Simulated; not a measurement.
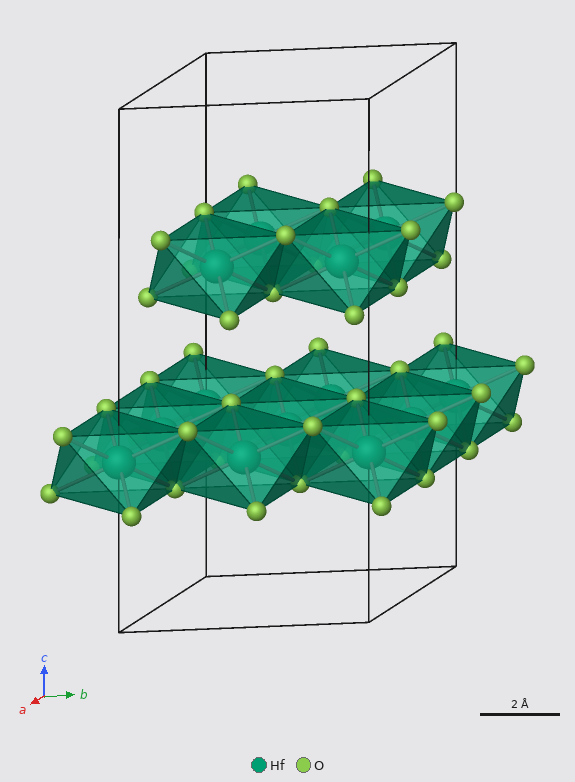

**Figure 1.** The structure as given in the input (polyhedral view of the 2 × 2 repeat of the cell, with the vacuum cut short, seen slightly off an axis; polyhedra are completed across the faces of the cell). An atom can appear more than once, as a periodic image.

# Single-point calculation, with input and output: HfO2

The run: single-point calculation of HfO2 (slab, 6 atoms in the cell). Method and program: DFT, PBE, dispersion d3bj, plane waves, PAW, PAW set soft_1, no spin polarisation.

**Input**
```yaml
crystal:
  lattice:
    - [3.24291831, 0.0, 0.0]
    - [-1.621459155, 2.8084496388, 0.0]
    - [0.0, 0.0, 21.3941625216]
  atoms:
    - { symbol: Hf, position: [0.0, 0.0, 0.2558358552] }
    - { symbol: O, position: [0.3333333333, 0.6666666667, 0.3011767205] }
    - { symbol: O, position: [0.6666666667, 0.3333333333, 0.2103377496] }
    - { symbol: Hf, position: [-0.3333333333, 0.6666666667, 0.4809648621] }
    - { symbol: O, position: [0.0, 1.3333333333, 0.5264653636] }
    - { symbol: O, position: [0.3333333333, 1.0, 0.4356223021] }
kpoints:
  mp_grid: { grid: [9, 9, 1] }
hamiltonian:
  xc: pbe
  pseudopotentials: { kind: paw, paw: { folder: soft_1 } }
  dispersion: d3bj
scf:
  occupations: { method: gaussian, width: 0.05 }
  n_extra_bands: 2
output:
  forces: true
  eigenvalues: true
efield:
  axis: 3
  dipole_correction: true
  ramp_width: 0.04
```

Run as:
```bash
dft run input.yaml --threads 1 --pin off --max-ram 3072MiB --backend cpu --events-out ev --progress --plain --runs-dir out
```

**The program's output**
```
scf.n_extra_bands = 2 over 38 filled bands (N_el = 76.0): the run solves 40 bands
Engine: dft, x86_64-unknown-linux-gnu
Pseudopotentials: kind: paw
Pseudopotential: Hf, paw, valence charge 26, recommended cutoff 420 eV (normal), [file]
Pseudopotential: O, paw, valence charge 6, recommended cutoff 420 eV (normal), [file]
Functional definition: PBE
  parameter kappa = 0.804
  parameter beta = 0.06672455060314922
  exchange = pbe_x(kappa = kappa, mu = beta*pi^2/3)
  correlation = pbe_c(beta = beta)
Crystal: 6 atoms, lattice volume = 194.849 Å³
Basis set: ecut = 420 eV, 3875 PW (Γ), exchange–correlation on 48×48×288 points (8 copies of the dense FFT grid, shifted against one another)
Bands: 40, of which v1, the nominal top of the filled ones, is band 38 counted from 1 (37 counted from 0)
Symmetry: 1 space group operations
k-points: 41 of 81 (time reversal used)
Non-local potential: Hf, projectors of the file, l = 0: 3, l = 1: 2, l = 2: 2, l = 3: 3
Non-local potential: O, projectors of the file, l = 0: 2, l = 1: 2, l = 2: 1
PAW form: soft (Blöchl's): semilocal exchange-correlation on the pseudo side does not see the compensation charge
PAW one-centre angular grid: Hf, 590 points (default); XC on 64 Gauss nodes
PAW one-centre angular grid: O, 110 points (default); XC on 64 Gauss nodes
Initial density: superposition of atomic densities (neutral atoms: chi_scale 0, normalization atom)
Initial wavefunctions: pseudopotential atomic-orbital guess
Functional: x = pbe(κ = 0.804, μ = 0.2195149727645171), c = pbe(β = 0.06672455060314922)
SCF iter   1: F=—  HF=-33732.535983 eV  |F-HF|=—  |Δ(HF+E_count)|=         —  Δρ=1.19e-1  dr2=2.94e1  ethr=3.10e-3  p=0.000 e·Å  D=1.75e-6 V/Å  ΔV_dip=-0.00 eV  dr2_dipole=1.86e-9  V_vac-E_F(+/−)=8.41/8.41 eV  ⟨swp⟩=5.3  Hψ=6455  notcnv=0
efield: sawtooth ramp at fractional position 0.8484 (placed from the atoms, in the widest stretch of the axis that holds none; the zero of the levels goes with the place), width 0.0400; the density the first Hamiltonian is built on has a dipole p = 0.000 e·Å; the dipole correction subtracts the counter field D = 1.75e-6 V/Å, which shifts the + side's vacuum level by -0.00 eV against the − side's; the planar-averaged density in the ramp window peaks in size at 8.4e-6 e/Å³
preconditioner: auto → Resta (q_TF=auto, 2.332 Å⁻¹)  ε∞=2.9  [insulator: Δε(μ)=7.540 eV  Ē_g=16.447 eV  σ=0.050 eV  W_gap=1.00  n_scr=44 (ndim 8)  ℏωp=22.6 eV  f_vac=0.560  D(μ)=0.00/eV (n_scr^D=0)  ε∞_Penn≈2.9  vacuum switching on, ρ_ref=2.0e-2 e/Å³]
SCF iter   2: F=—  HF=-33725.056840 eV  |F-HF|=—  |Δ(HF+E_count)|=    7.48e0  Δρ=5.21e-2  dr2=2.45e0  ethr=3.10e-3  p=-0.000 e·Å  D=-2.34e-7 V/Å  ΔV_dip=0.00 eV  dr2_dipole=5.96e-11  V_vac-E_F(+/−)=6.19/6.19 eV  ⟨swp⟩=4.0  Hψ=4748  notcnv=0
SCF iter   3: F=—  HF=-33724.549684 eV  |F-HF|=—  |Δ(HF+E_count)|=   5.07e-1  Δρ=1.85e-2  dr2=5.07e-1  ethr=3.10e-3  p=0.000 e·Å  D=3.09e-7 V/Å  ΔV_dip=-0.00 eV  dr2_dipole=1.48e-9  V_vac-E_F(+/−)=6.19/6.19 eV  ⟨swp⟩=2.8  Hψ=3319  notcnv=0
SCF iter   4: F=—  HF=-33724.533110 eV  |F-HF|=—  |Δ(HF+E_count)|=   1.66e-2  Δρ=6.27e-3  dr2=5.98e-2  ethr=6.67e-4  p=0.000 e·Å  D=2.23e-5 V/Å  ΔV_dip=-0.00 eV  dr2_dipole=2.93e-9  V_vac-E_F(+/−)=5.66/5.66 eV  ⟨swp⟩=2.7  Hψ=3696  notcnv=0
SCF iter   5: F=—  HF=-33724.490570 eV  |F-HF|=—  |Δ(HF+E_count)|=   4.25e-2  Δρ=1.77e-3  dr2=6.62e-3  ethr=7.87e-5  p=0.000 e·Å  D=1.21e-5 V/Å  ΔV_dip=-0.00 eV  dr2_dipole=3.14e-10  V_vac-E_F(+/−)=5.49/5.49 eV  ⟨swp⟩=2.1  Hψ=3320  notcnv=0
SCF iter   6: F=—  HF=-33724.490300 eV  |F-HF|=—  |Δ(HF+E_count)|=   2.70e-4  Δρ=1.27e-3  dr2=3.78e-3  ethr=8.71e-6  p=0.000 e·Å  D=1.25e-6 V/Å  ΔV_dip=-0.00 eV  dr2_dipole=5.70e-10  V_vac-E_F(+/−)=5.48/5.48 eV  ⟨swp⟩=3.1  Hψ=3658  notcnv=0
SCF iter   7: F=—  HF=-33724.489918 eV  |F-HF|=—  |Δ(HF+E_count)|=   3.82e-4  Δρ=4.87e-4  dr2=5.89e-4  ethr=4.97e-6  p=-0.000 e·Å  D=-4.75e-6 V/Å  ΔV_dip=0.00 eV  dr2_dipole=1.21e-12  V_vac-E_F(+/−)=5.45/5.45 eV  ⟨swp⟩=2.0  Hψ=2715  notcnv=0
SCF iter   8: F=—  HF=-33724.489820 eV  |F-HF|=—  |Δ(HF+E_count)|=   9.83e-5  Δρ=1.01e-4  dr2=1.45e-5  ethr=7.75e-7  p=-0.000 e·Å  D=-5.01e-6 V/Å  ΔV_dip=0.00 eV  dr2_dipole=7.38e-12  V_vac-E_F(+/−)=5.44/5.44 eV  ⟨swp⟩=2.4  Hψ=2896  notcnv=0
SCF iter   9: F=—  HF=-33724.489843 eV  |F-HF|=—  |Δ(HF+E_count)|=   2.29e-5  Δρ=3.46e-5  dr2=2.11e-6  ethr=1.91e-8  p=-0.000 e·Å  D=-2.39e-6 V/Å  ΔV_dip=0.00 eV  dr2_dipole=2.25e-10  V_vac-E_F(+/−)=5.43/5.43 eV  ⟨swp⟩=2.9  Hψ=3668  notcnv=0
SCF iter  10: F=-33724.489843 eV  HF=-33724.489843 eV  |F-HF|=2.22e-8  |Δ(HF+E_count)|=   2.35e-7  Δρ=4.45e-6  dr2=4.51e-8  ethr=1.32e-10  p=-0.000 e·Å  D=-8.73e-6 V/Å  ΔV_dip=0.00 eV  dr2_dipole=5.91e-10  V_vac-E_F(+/−)=5.43/5.43 eV  ⟨swp⟩=7.3  Hψ=12111  notcnv=0
SCF 1 converged in 10 iterations: F = -33724.489843 eV  dr2 = 4.51e-8
  greatest PAW one-centre occupation: 0.999 electrons in one spin orbital (limit 2), on the Hf atom at site 3 (counted from 0), in its partial waves of l = 0
```

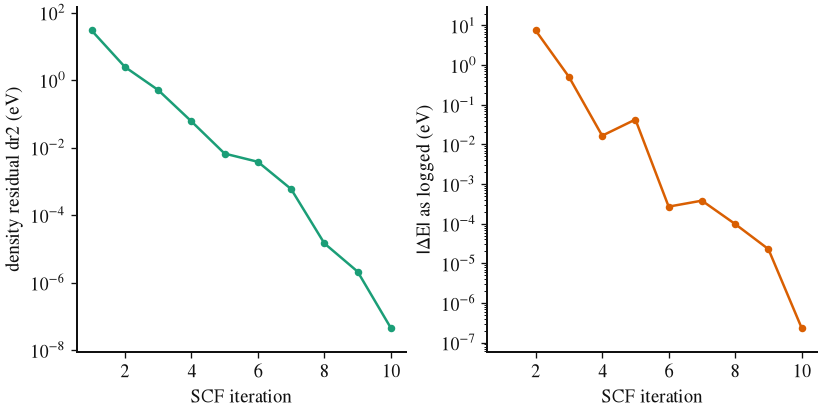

**Figure 2.** Convergence of the self-consistent field: density residual dr2 and size of the energy change against the SCF iteration. The residual falls at every step.

```
SCF converged after 10 iterations
Free energy (F): -33724.489843 eV
Harris-Foulkes:  -33724.489843 eV  (|F-HF|=2.22e-8)
Internal energy: -33724.489843 eV  (E = F + TS)
E sigma→0 (E₀):  -33724.489843 eV
Fermi energy:    1.837492 eV
Dipole field:    D = 0.000024 V/Å  (p = 0.000026 e·Å, saw-weighted, corrected)
Work function:   Φ+ = 5.4320 eV   Φ− = 5.4325 eV
Levels:          The Fermi level and band energies are counted from a zero that moves with the ramp; work functions are not
--- Per-component energies (eV) ---
  E_band       = -1083.507894
  E_kinetic    = 1482.334658
  E_local      = -90309.970616  (includes V_loc(G=0)·N_el)
  E_nonlocal   = 337.797500
  E_hartree    = 44290.470158
  E_xc         = -818.163907
  E_vxc        = -873.251450  (∫ρ·V_xc dr)
  E_paw        = -16051.267506  (= ΣΔE_a)
  E_vpaw       = -301.366819  (= ΣTr[D̂ρ^β])
  E_aug_tail   = 0.003009  (compensation charges beyond the density's cutoff)
  E_efield     = 0.000000  (sawtooth field / dipole correction)
  E_vefield    = 0.000000  (∫n·V_field dr)
  E_ewald      = 27345.139733
  E_disp       = -0.832871  (pairwise vdW)
  E_smearing   = -0.000000  (= −TS)
  E_closure    = -0.000000  (closes the sum)
  Σ components = -33724.489843   (vs F -33724.489843, Δ=0.00e0)
--- Forces (eV/Å), atoms counted from 1 ---
  atom   1  Hf     0.00644172     0.00612576     0.00031367
  atom   2  O      0.03566290    -0.03821670     0.00172458
  atom   3  O      0.00594500    -0.00501655    -0.00169021
  atom   4  Hf    -0.00644164    -0.00612522    -0.00006301
  atom   5  O     -0.00594490     0.00501669     0.00080012
  atom   6  O     -0.03566400     0.03821701    -0.00112583
  max |Σ_I F_I| component: 4.07e-5 eV/Å
--- Band table (eV; the first three rows and the last of 41) ---
  k-point 0: bands = ["-60.7167", "-60.7167", "-29.5923", "-29.5904", "-29.1235", "-29.1235", "-29.1226", "-29.1226", "-17.7169", "-17.6693", "-16.0019", "-15.9446", "-10.5506", "-10.5505", "-10.5504", "-10.5503", "-10.5500", "-10.5499", "-10.5133", "-10.5131", "-10.5131", "-10.5129", "-10.4274", "-10.4272", "-10.3833", "-10.3741", "-4.1879", "-4.1859", "-4.1757", "-4.1730", "-4.0508", "-3.6581", "-1.4465", "-0.9042", "-0.8291", "-0.8255", "-0.8044", "-0.7926", "4.5406", "4.5428"]
  k-point 1: bands = ["-60.7125", "-60.7125", "-29.5723", "-29.5705", "-29.2244", "-29.2244", "-29.1411", "-29.1410", "-17.5286", "-17.4814", "-16.1018", "-16.0488", "-10.5476", "-10.5474", "-10.5451", "-10.5450", "-10.5444", "-10.5442", "-10.5184", "-10.5182", "-10.5141", "-10.5139", "-10.4362", "-10.4360", "-10.3982", "-10.3910", "-4.1726", "-4.1038", "-4.0339", "-4.0251", "-3.8680", "-3.5239", "-1.4194", "-1.2931", "-1.1708", "-0.9996", "-0.9817", "-0.7418", "4.4987", "4.5439"]
  k-point 2: bands = ["-60.7017", "-60.7017", "-29.5289", "-29.5274", "-29.4628", "-29.4624", "-29.1858", "-29.1858", "-17.0915", "-17.0461", "-16.3109", "-16.2684", "-10.5425", "-10.5422", "-10.5332", "-10.5329", "-10.5314", "-10.5312", "-10.5220", "-10.5211", "-10.5165", "-10.5163", "-10.4562", "-10.4560", "-10.4291", "-10.4257", "-4.0992", "-3.9315", "-3.6663", "-3.6533", "-3.5184", "-3.3117", "-2.2543", "-2.0126", "-1.3477", "-1.3265", "-0.8304", "-0.5698", "4.3987", "4.4656"]
  k-point 40: bands = ["-60.6834", "-60.6833", "-29.8166", "-29.8162", "-29.4293", "-29.4286", "-29.3117", "-29.3117", "-16.8497", "-16.8082", "-16.1494", "-16.1092", "-10.5497", "-10.5489", "-10.5420", "-10.5417", "-10.5245", "-10.5243", "-10.5086", "-10.5084", "-10.4868", "-10.4866", "-10.4748", "-10.4744", "-10.4469", "-10.4457", "-4.4549", "-4.4279", "-3.3726", "-3.2869", "-2.8150", "-2.7361", "-2.0284", "-1.8437", "-1.8158", "-1.7303", "-0.9193", "-0.7489", "4.4094", "4.5833"]
```

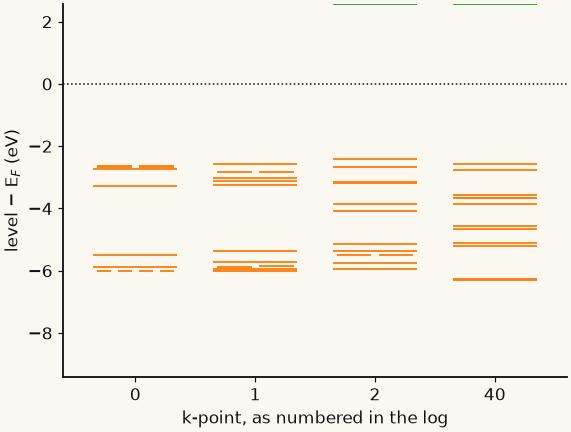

**Figure 3.** Kohn–Sham levels near the Fermi level (dotted) at the few k-points that the log prints; levels within 0.02 eV of each other stand side by side. Among these points the highest filled and lowest empty levels are 4.97 eV apart; the gap on the full mesh, 4.67 eV, has an edge at a point that isn't printed.

**Summary**

```csv
quantity,value
outcome,converged
electrons treated,76
free energy,−33724.4898 eV
Fermi energy,1.837 eV
gap on the k-point mesh,4.67 eV
largest force (length of the vector),0.052 eV/Å
hardware,"1 thread of AMD EPYC (Zen 5), 32 GiB of memory available, shared host"
wall time,10 s
peak memory,0.58 GiB
```

**Remarks**

Settings chosen away from the usual ones: scf.n_extra_bands set to 2; basis.ecutwfc removed. Spin–orbit coupling is left out, which matters for Hf.
